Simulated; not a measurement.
## Run report: Ti₂AlC, single-point calculation

- system: Ti₂AlC (R-3m, 4 atoms in the cell)
- method: DFT, r2SCAN, plane waves, PAW

The structure was made by swapping elements on the sites of another compound; it need not be a known phase. The run did not end well. Figures and captions count atoms from 1; the log counts them from 0 in places.

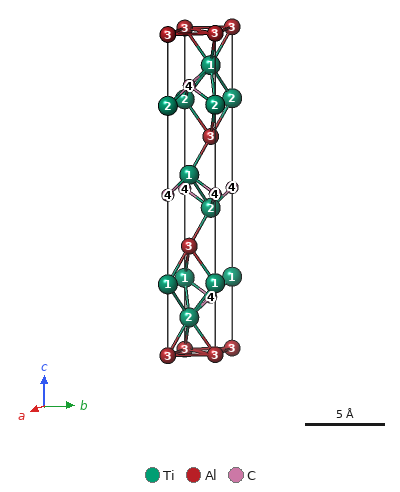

Fig. 1: The input geometry (ball-and-stick view of the cell 3 times as large as that of the calculation, set on its symmetry axes, seen slightly off an axis; atoms are numbered from 1 in the order of the input).

Input:
```yaml
crystal:
  lattice:
    - [1.5279975077, 0.8821897724, 6.8842677611]
    - [-1.5279975077, 0.8821897724, 6.8842677611]
    - [0.0, -1.7643795448, 6.8842677611]
  atoms:
    - { symbol: Ti, position: [0.2221151124, 0.2221151124, 0.2221151124] }
    - { symbol: Ti, position: [0.7778848876, 0.7778848876, 0.7778848876] }
    - { symbol: Al, position: [0.0, 0.0, 0.0] }
    - { symbol: C, position: [0.5, 0.5, 0.5] }
  symmetry: { detect: false }
basis:
  ecutwfc: 500
  precision: f64
kpoints:
  mp_grid: { grid: [18, 18, 18] }
hamiltonian:
  xc: r2scan
scf:
  occupations: { method: gaussian, width: 0.1 }
  eigensolver: { kind: davidson }
output:
  forces: true
  eigenvalues: true
  stress: true
```

Run on 1 thread of Intel Xeon (Granite Rapids), 32 GiB of memory available, shared host.

Launch command:
```bash
dft run input.yaml --threads 1 --pin off --max-ram 2560MiB --backend cpu --events-out ev --progress --plain --runs-dir out
```

The program's output:
```
basis.fft_grid_basis auto: the FFT boxes are laid along the combinations [[1, 0, -1], [0, 1, -1], [0, 0, 1]] of the cell's own vectors, 3.056, 3.056 and 7.107 Å long. The dense box has 24×24×54 points. Along the cell's own vectors, as sized, it would have 54×54×54, 5.06 times as many. Of the 12 symmetry operations that the crystal satisfies within crystal.symmetry.tolerance (time reversal apart; of a slab, those that keep its plane) the dense box along the cell's own vectors carries 12, and the one as laid loses 8 of those. basis.fft_grid_basis: typed keeps the cell's own vectors: state it where this run's energies or levels are differenced outside the engine with another run's, or held beside a run that keeps those vectors.
Engine: dft, x86_64-unknown-linux-gnu
Pseudopotentials: kind: paw
Pseudopotential: Ti, paw, valence charge 12, recommended cutoff 500 eV (meta_gga), Ti.paw
Pseudopotential: Al, paw, valence charge 3, recommended cutoff 500 eV (meta_gga), Al.paw
Pseudopotential: C, paw, valence charge 4, recommended cutoff 500 eV (meta_gga), C.paw
Functional definition: r2SCAN
  parameter k0 = 0.174
  parameter k1 = 0.065
  parameter a1 = 4.9479
  exchange = r2scan_x(k0 = k0, k1 = k1, a1 = a1)
  correlation = r2scan_c
Crystal: 4 atoms, lattice volume = 55.679 Å³
Basis set: ecut = 500 eV, 1417 PW (Γ), FFT grids on a1−a3, a2−a3, a3, exchange–correlation on 96×96×216 points (64 copies of the dense FFT grid, shifted against one another)
Bands: 20, of which v1, the nominal top of the filled ones, is band 16 counted from 1 (15 counted from 0)
Symmetry: 1 space group operations
k-points: 2920 of 5832 (time reversal used)
Non-local potential: Ti, projectors of the file, l = 0: 3, l = 1: 2, l = 2: 3, l = 3: 1
Non-local potential: Al, projectors of the file, l = 0: 2, l = 1: 2, l = 2: 1
Non-local potential: C, projectors of the file, l = 0: 2, l = 1: 2, l = 2: 1
PAW form: soft (Blöchl's): semilocal exchange-correlation on the pseudo side does not see the compensation charge
PAW frozen core: Ti, regenerated for the run's functional (the file was generated under x = pbe(κ = 0.804, μ = 0.2195149727645171), c = pbe(β = 0.06672455060314922))
PAW frozen core: Al, regenerated for the run's functional (the file was generated under x = pbe(κ = 0.804, μ = 0.2195149727645171), c = pbe(β = 0.06672455060314922))
PAW frozen core: C, regenerated for the run's functional (the file was generated under x = pbe(κ = 0.804, μ = 0.2195149727645171), c = pbe(β = 0.06672455060314922))
PAW one-centre angular grid: Ti, 590 points (default); XC on 160 Gauss nodes
PAW one-centre angular grid: Al, 302 points (default); XC on 160 Gauss nodes
PAW one-centre angular grid: C, 302 points (default); XC on 239 of its mesh's 2573 points in the sphere
Initial density: superposition of atomic densities (neutral atoms: chi_scale 0, normalization atom), corrected by the library's trained network
Initial wavefunctions: pseudopotential atomic-orbital guess
Functional: x = r2scan, c = r2scan; τ floored in thin density (d = 2e-4 eV/Å³)
SCF iter   1: F=—  HF=-5803.778493 eV  |F-HF|=—  |Δ(HF+E_count)|=         —  Δρ=1.78e-2  dr2=2.32e-1  dr2_τ=1.82e-1  ethr=1.77e-3  ⟨swp⟩=5.8  Hψ=264011  notcnv=2
preconditioner: auto → Kerker (q_TF=auto, 2.475 Å⁻¹)  [metal: Δε(μ)=0.002 eV  Ē_g=6.049 eV  σ=0.100 eV  W_gap=0.01  n_scr=16 (ndim 8)  ℏωp=19.3 eV  f_vac=0.000  D(μ)=1.19/eV (n_scr^D=4)]
iter 2 solved again at ethr=5.01e-5 eV; its pass at ethr=7.47e-4 eV (dr2=1.55e-2 eV) is discarded
SCF iter   2: F=—  HF=-5803.830074 eV  |F-HF|=—  |Δ(HF+E_count)|=   5.16e-2  Δρ=4.71e-3  dr2=1.24e-2  dr2_τ=3.58e-3  ethr=5.01e-5  ⟨swp⟩=4.3  Hψ=291068  notcnv=0  defer=188
eigensolver tolerance schedule: the retry pair's looser diagonalisation over-reported the residual by 0.25 of it (diagonalisation noise at 0.27 of the residual, at the tolerance the schedule requests for it); recorded, not acted on — ethr = c·dr2/N_el stays at c = 1.0e-1
SCF iter   3: F=—  HF=-5803.831770 eV  |F-HF|=—  |Δ(HF+E_count)|=   1.70e-3  Δρ=2.71e-3  dr2=4.43e-3  dr2_τ=1.81e-4  ethr=4.00e-5  ⟨swp⟩=2.9  Hψ=110655  notcnv=0  defer=270
SCF iter   4: F=—  HF=-5803.833170 eV  |F-HF|=—  |Δ(HF+E_count)|=   1.40e-3  Δρ=6.56e-4  dr2=2.62e-4  dr2_τ=1.23e-5  ethr=1.43e-5  ⟨swp⟩=4.2  Hψ=147559  notcnv=0  defer=65
SCF iter   5: F=—  HF=-5803.833157 eV  |F-HF|=—  |Δ(HF+E_count)|=   1.35e-5  Δρ=1.73e-4  dr2=3.95e-5  dr2_τ=7.72e-7  ethr=8.45e-7  ⟨swp⟩=4.4  Hψ=140291  notcnv=0  defer=30
SCF iter   6: F=—  HF=-5803.833159 eV  |F-HF|=—  |Δ(HF+E_count)|=   2.52e-6  Δρ=1.22e-4  dr2=1.26e-5  dr2_τ=6.22e-7  ethr=1.28e-7  ⟨swp⟩=3.4  Hψ=118463  notcnv=0  defer=21
```

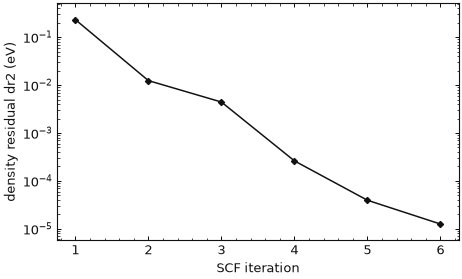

Fig. 2: Convergence of the self-consistent field: density residual dr2 against the SCF iteration. The run ended after 6 iterations.

```
Error: SIGTERM received: cancelled by the caller after 6 completed SCF iterations
```

What the run reported:

| quantity | value |
| --- | --- |
| outcome | stopped at the time limit |
| space group (tolerance 0.01 Å) | R-3m (166) |
| wall time | 3.3 min |
| peak memory | 2.3 GiB |

Settings chosen away from the usual ones: scf.eigensolver.kind set to davidson; basis.precision set to f64; crystal.symmetry set to {"detect": false}. The run was cut off by its time limit, so the output is incomplete.
